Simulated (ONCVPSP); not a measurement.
# Run report: O, pseudopotential generation

- system: oxygen (O, Z = 8), core [He], reference valence 2s2 2p4, valence charge 6.
- method: ONCV potential, PW91, scalar-relativistic, made with ONCVPSP 4.0.1

### The input
```
# ATOM AND REFERENCE CONFIGURATION
# atsym  z   nc   nv     iexc    psfile
  O 8.00    1    2  -109134      upf
#
#   n    l    f
    1    0    2.00
    2    0    2.00
    2    1    4.00
#
# PSEUDOPOTENTIAL AND OPTIMIZATION
# lmax
    2
#
#   l,   rc,      ep,       ncon, nbas, qcut
    0    0.65    0.00    4    7   12.20
    1    1.75    0.00    4    9    9.80
    2    1.40    0.43    4    7    7.80
#
# LOCAL POTENTIAL
# lloc, lpopt,  rc(5),   dvloc0
    4    5    0.55   -1.00
#
# VANDERBILT-KLEINMAN-BYLANDER PROJECTORs
# l, nproj, debl
    0    2    1.90
    1    3    0.40
    2    2    2.90
#
# MODEL CORE CHARGE
# icmod, fcfact, rcfact
    1    0.60    0.00
#
# LOG DERIVATIVE ANALYSIS
# epsh1, epsh2, depsh
   -2.00    5.00    0.02
#
# OUTPUT GRID
# rlmax, drl
    6.00    0.01
#
# TEST CONFIGURATIONS
# ncnf
    4
# nvcnf
#   n    l    f
    2
    2    0    2.00
    2    1    3.00
#
    2
    2    0    2.00
    2    1    2.00
#
    2
    2    0    2.00
    2    1    1.00
#
    2
    2    0    1.00
    2    1    4.00
#
```

Launched with:
```bash
oncvpsp.x < O.dat > O.out
```

### Log (extracts)
```
ONCVPSP  (Optimized Norm-Conservinng Vanderbilt PSeudopotential)
scalar-relativistic version 4.0.1

#   n    l    f        energy (Ha)
    1    0    2.00    -1.8929538E+01
    2    0    2.00    -8.8223534E-01
    2    1    4.00    -3.3482102E-01

Reference configufation results
  iterations    23
  all-electron total energy (Ha)   -7.50550499D+01

Begin loop to  construct optimized pseudo wave functions
and semi-local pseudopoentials for all angular momenta

   Wellstate for l =  0  n =  3
     eigenvalue =   1.0178
     asymptotic potential =   1.5178
     half-point radius =  2.4698

Calculating optimized projector #   1

 for l=   0

    Fraction of norm inside rc  0.148458
    Optimizing pswf for qcut=  12.21 a_B^-1,  ecut=  74.53 Ha
    Residual kinetic energy error=  4.62D-04 Ha

    Energy error per electron        Cutoff
         Ha          eV             Ha
         0.01000     0.27211       27.81
         0.00100     0.02721       42.08
         0.00010     0.00272      248.64
         0.00001     0.00027      311.45

Calculating optimized projector #   2

 for l=   0

    Fraction of norm inside rc  0.046388
    Optimizing pswf for qcut=  12.21 a_B^-1,  ecut=  74.53 Ha
    Residual kinetic energy error=  4.47D-04 Ha

    Energy error per electron        Cutoff
         Ha          eV             Ha
         0.01000     0.27211       30.19
         0.00100     0.02721       56.23
         0.00010     0.00272      309.63
         0.00001     0.00027      414.79

   Wellstate for l =  1  n =  3
     eigenvalue =   0.0652
     asymptotic potential =   0.5652
     half-point radius = 16.5775

   Wellstate for l =  1  n =  4
     eigenvalue =   0.4652
     asymptotic potential =   0.9652
     half-point radius =  8.6836

Calculating optimized projector #   1

 for l=   1

    Fraction of norm inside rc  0.798941
    Optimizing pswf for qcut=   9.81 a_B^-1,  ecut=  48.09 Ha
    Residual kinetic energy error=  3.03D-09 Ha

    Energy error per electron        Cutoff
         Ha          eV             Ha
         0.01000     0.27211       20.82
         0.00100     0.02721       27.19
         0.00010     0.00272       32.59
         0.00001     0.00027       37.06

Calculating optimized projector #   2

 for l=   1

    Fraction of norm inside rc  0.026657
    Optimizing pswf for qcut=   9.81 a_B^-1,  ecut=  48.09 Ha
    Residual kinetic energy error=  3.19D-10 Ha

    Energy error per electron        Cutoff
         Ha          eV             Ha
         0.01000     0.27211       11.27
         0.00100     0.02721       19.53
         0.00010     0.00272       26.42
         0.00001     0.00027       32.29

Calculating optimized projector #   3

 for l=   1

    Fraction of norm inside rc  0.049600
    Optimizing pswf for qcut=   9.81 a_B^-1,  ecut=  48.09 Ha
    Residual kinetic energy error=  2.12D-09 Ha

    Energy error per electron        Cutoff
         Ha          eV             Ha
         0.01000     0.27211       15.37
         0.00100     0.02721       23.21
         0.00010     0.00272       29.79
         0.00001     0.00027       35.33

   Wellstate for l =  2  n =  3
     eigenvalue =   0.4300
     asymptotic potential =   0.9300
     half-point radius =  5.4422

   Wellstate for l =  2  n =  5
     eigenvalue =   3.3300
     asymptotic potential =   3.8300
     half-point radius =  3.5437

Calculating optimized projector #   1

 for l=   2

    Fraction of norm inside rc  0.011895
    Optimizing pswf for qcut=   7.80 a_B^-1,  ecut=  30.41 Ha
    Residual kinetic energy error=  6.76D-07 Ha

    Energy error per electron        Cutoff
         Ha          eV             Ha
         0.01000     0.27211        2.08
         0.00100     0.02721        7.14
         0.00010     0.00272       15.18
         0.00001     0.00027       22.61

Calculating optimized projector #   2

 for l=   2

    Fraction of norm inside rc  0.137088
    Optimizing pswf for qcut=   7.80 a_B^-1,  ecut=  30.41 Ha
    Residual kinetic energy error=  1.24D-04 Ha

    Energy error per electron        Cutoff
         Ha          eV             Ha
         0.01000     0.27211       15.25
         0.00100     0.02721       23.62
         0.00010     0.00272       31.10
         0.00001     0.00027       57.54

Construct Vanderbilt / Kleinmman-Bylander projectors

B matrix Hermiticity error, ll=   0
   1   2    9.3308E-05

  Orthonormal projector coefficients -5.6498E+01  1.0429E+01

B matrix Hermiticity error, ll=   1
   1   2    6.6918E-06
   1   3   -2.0505E-05
   2   3    2.3590E-06

  Orthonormal projector coefficients  2.3486E+00 -1.6736E+00 -1.6329E+00

B matrix Hermiticity error, ll=   2
   1   2   -1.8051E-05

  Orthonormal projector coefficients -1.4292E+01 -1.8858E+00

Model core correction analysis
  based on d2Exc/dn_idn_j

d2excae - all-electron derivatives

   -5.130904D-02   -4.259397D-02
   -4.283643D-02   -3.940993D-02

d2excps - pseudofunction derivatives with no core correction

   -4.990795D-02   -4.480013D-02
   -4.504178D-02   -4.073705D-02

rms 2nd derivative error    1.834056E-03

Polynomial model core charge

d2excps - pseudofunction derivatives with core correction

   -4.917066D-02   -4.417084D-02
   -4.441264D-02   -4.016750D-02

rms 2nd derivative error    1.590403E-03

Pseudoatom total energy  -15.683913

Diagnostic tests using Vanderbilt-Kleinman-Bylander pseudopotentials
  1 or more projectors used as specified by nproj input data

   l    rcore       rmatch      e in        delta e   norm test  slope test

   0   0.6518857   0.6716784  -0.8822353  -0.0000004   1.0000593   1.0000372
   0   0.6518857   0.6716784   1.0177647   0.0000939   1.0002584   1.0002584

   1   1.7596904   1.8131184  -0.3348210  -0.0000013   1.0000356   1.0000419
   1   1.7596904   1.8131184   0.0651790  -0.0000003   1.0000695   1.0000695
   1   1.7596904   1.8131184   0.4651790   0.0000011   1.0000889   1.0000889

   2   1.4018870   1.4444513   0.4300000   0.0000085   1.0000483   1.0000483
   2   1.4018870   1.4444513   3.3300000   0.0000034   1.0002414   1.0002414

 Testing for bound ghosts
   n   l    E NL Schr. Eq   E Basis Diag.   E Cutoff

       0                      -13.746831    436.89  WARNING - GHOST(-)
   1   0       -0.882236       -0.615367    436.89

   2   1       -0.334822       -0.333718    161.44

 Testing for highly-localized positive-energy ghosts
       l    <radius>/rc     E Basis Diag.   E Cutoff

Test configuration 0

   n   l     f        eae           eps        diff
   1   0  2.0000  -18.92953782
   2   0  2.0000   -0.88223534   -0.88223570   -3.56D-07
   2   1  4.0000   -0.33482102   -0.33482230   -1.29D-06

    Total energies and differences
      AE_ref= -7.50550499D+01  AE_tst= -7.50550499D+01  dif=  0.00D+00
      PS_ref= -1.56839134D+01  PS_tst= -1.56839134D+01  dif=  7.11D-15
      PSP excitation error= -7.11D-15

Test configuration 1

   n   l     f        eae           eps        diff
   1   0  2.0000  -19.62427392
   2   0  2.0000   -1.45990551   -1.45948513    4.20D-04
   2   1  3.0000   -0.90235022   -0.89853439    3.82D-03

    Total energies and differences
      AE_ref= -7.50550499D+01  AE_tst= -7.44478338D+01  dif=  6.07D-01
      PS_ref= -1.56839134D+01  PS_tst= -1.50780477D+01  dif=  6.06D-01
      PSP excitation error=  1.35D-03

Test configuration 2

   n   l     f        eae           eps        diff
   1   0  2.0000  -20.51406264
   2   0  2.0000   -2.14706346   -2.14172491    5.34D-03
   2   1  2.0000   -1.59375428   -1.57686536    1.69D-02

    Total energies and differences
      AE_ref= -7.50550499D+01  AE_tst= -7.32093291D+01  dif=  1.85D+00
      PS_ref= -1.56839134D+01  PS_tst= -1.38488278D+01  dif=  1.84D+00
      PSP excitation error=  1.06D-02

Test configuration 3

   n   l     f        eae           eps        diff
   1   0  2.0000  -21.58331243
   2   0  2.0000   -2.92468808   -2.90582469    1.89D-02
   2   1  1.0000   -2.39236793   -2.34696845    4.54D-02

    Total energies and differences
      AE_ref= -7.50550499D+01  AE_tst= -7.12247164D+01  dif=  3.83D+00
      PS_ref= -1.56839134D+01  PS_tst= -1.18937501D+01  dif=  3.79D+00
      PSP excitation error=  4.02D-02

Test configuration 4

   n   l     f        eae           eps        diff
   1   0  2.0000  -19.62724108
   2   0  1.0000   -1.46481275   -1.46830108   -3.49D-03
   2   1  4.0000   -0.90611575   -0.90728186   -1.17D-03

    Total energies and differences
      AE_ref= -7.50550499D+01  AE_tst= -7.38897114D+01  dif=  1.17D+00
      PS_ref= -1.56839134D+01  PS_tst= -1.45170600D+01  dif=  1.17D+00
      PSP excitation error= -1.51D-03
```

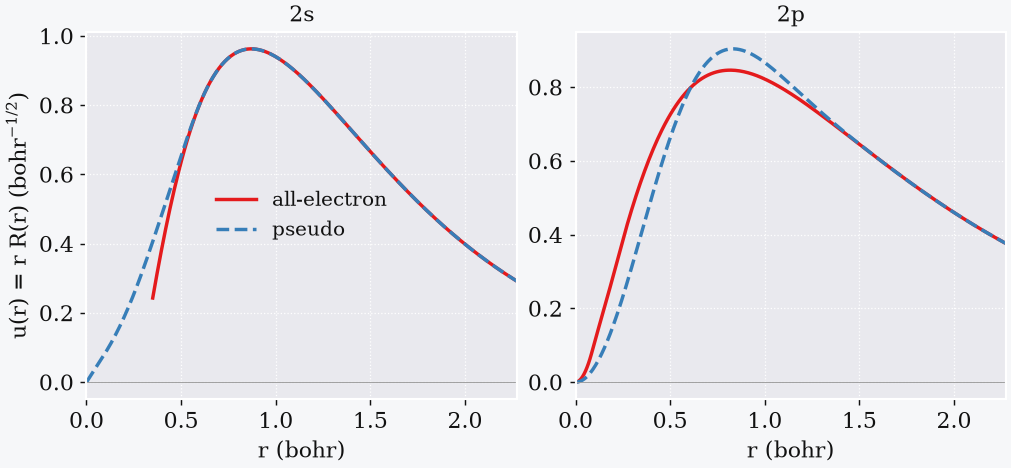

*Partial waves u(r) = r R(r), all-electron (solid) and pseudo (dashed). The innermost oscillations of some all-electron curves aren't drawn. Reference configuration 2s2 2p4.*

- Matching radii: 2s at 0.65 bohr; 2p at 1.75 bohr. The curves merge smoothly, so the plot gives these only roughly.
- Nodes of the pseudo-waves: 2s has no node; 2p has no node.
- Cutoffs needed: 42 Ha (loose) and 249 Ha (tight), as the cutoffs at which the residual kinetic energy of the hardest occupied pseudo-wave falls to 1 and 0.1 mHa per electron. The potential isn't sound: its ghost test gives GHOST(-) flagged for s at -374.1 eV; no localised positive-energy state flagged.

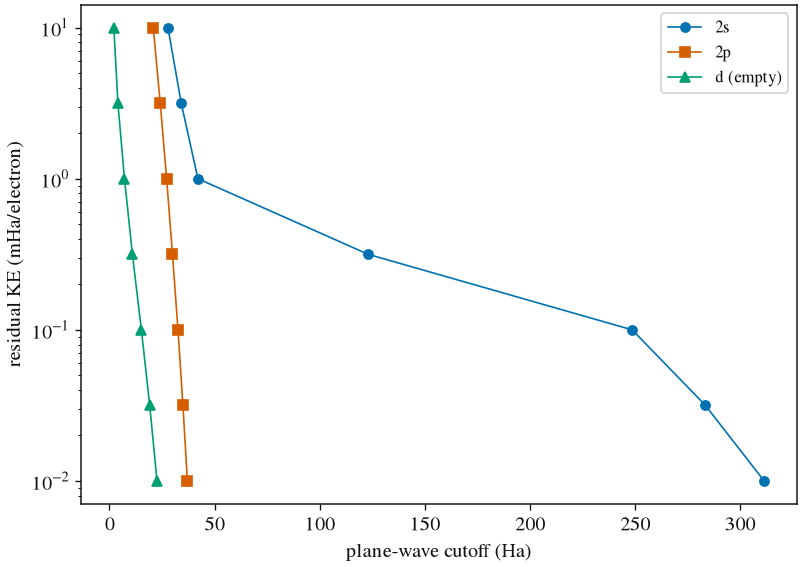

*Residual kinetic energy of the pseudo-waves (the first of each channel, and further valence shells) beyond the plane-wave cutoff, as the generator prints it.*

- Cutoffs for the occupied states: 42 Ha for 1 mHa and 249 Ha for 0.1 mHa per electron. The first is set by 2s.
- Hardest wave at 1 mHa per electron: 2s, with rc = 0.65 bohr and qcut = 12.2 1/bohr. The optimisation minimises, but can't always remove, the kinetic energy above qcut²/2 = 74.4 Ha, and a larger rc would as a rule soften the wave at some cost in transferability.
- Cutoffs for 1 mHa per electron: 2s: 42 Ha; 2p: 27 Ha; d (empty): 7.1 Ha.

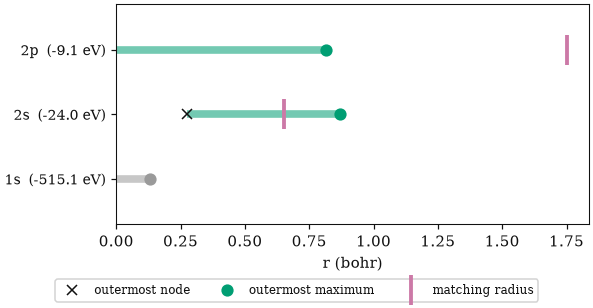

*Outer shells of the all-electron reference atom: each bar runs from the outermost node (or the nucleus) to the outermost maximum of u(r); the tick is the radius chosen for the pseudo-wave. Shells without a tick have no pseudo-wave of their own. Levels, nodes and maxima are from ld1.x, scalar-relativistic.*

- Radii against the shells: 2s: 0.65 bohr, between node and maximum; 2p: 1.75 bohr, outside the maximum.

### Summary

- outcome: generated, with a ghost state
- cutoffs needed: 42 Ha and 249 Ha (the cutoffs at which the residual kinetic energy of the hardest occupied pseudo-wave falls to 1 and 0.1 mHa per electron)
- ghost test: GHOST(-) flagged for s at -374.1 eV; no localised positive-energy state flagged
- largest excitation error: +1094 meV (all-electron minus pseudo) for 2s2 2p1, out of 4 test configurations
- rms error of d²Exc/dni dnj: 1.83 mHa without and 1.59 mHa with the model core
- range over which the phases arctan(r R′/R) at the test radius agree within 0.05 rad (a looser test near the poles than one of phase shifts): s: over the whole range computed; p: over the whole range computed; d: over the whole range computed; f: not judged, local potential alone
- hardware: 1 CPU thread, shared host
- wall time: 4.3 s

### Remarks

The potential has a bound ghost state, so it can't be used as it stands. An excitation error of 1094 meV in its own tests makes this a poorly transferable potential.
